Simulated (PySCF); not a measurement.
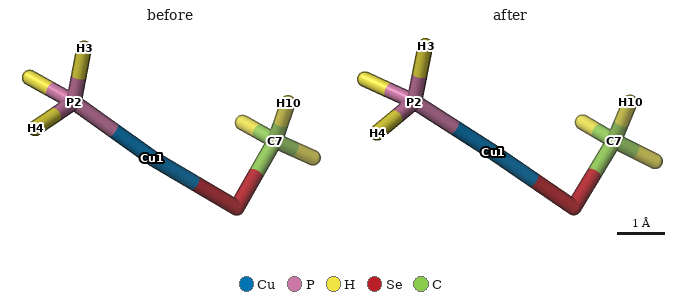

The structure of CH6CuPSe before (left) and after (right) a relaxation, at one scale.

Style: stick. Shown at a tilt.

The start comes from GFN2-xTB. Its atoms were then displaced at random by about 0.03 Å.

Level of theory: PBE0-D3(BJ)/def2-SVP geometry optimisation, gas phase (PySCF). 

Q: Describe what moved and what it gained.

A: The Cu atom moves most after the best rigid fit: 0.17 Å. Largest moves by element: Cu 0.17 Å, H 0.11 Å, Se 0.08 Å, C 0.02 Å, P 0.02 Å. Some distances before and after: Cu–Se 2.339 → 2.260 Å, H–P 1.354 → 1.420 Å, C–H 1.036 → 1.099 Å, C–Se 1.933 → 1.967 Å. Bond angles that change, for instance: P–Cu–Se 172.5° → 177.9°, Cu–Se–C 102.7° → 99.2°, H–C–H 111.9° → 108.5°. Over 8 geometry steps the energy falls by 0.298 eV.

Run time: the PBE0-D3(BJ)/def2-SVP geometry optimisation behind this (10 atoms in its input) took 78 s of wall time on one thread of Arm Neoverse V1, with a peak memory of 0.52 GiB. The host was shared with other jobs, which can slow a run.
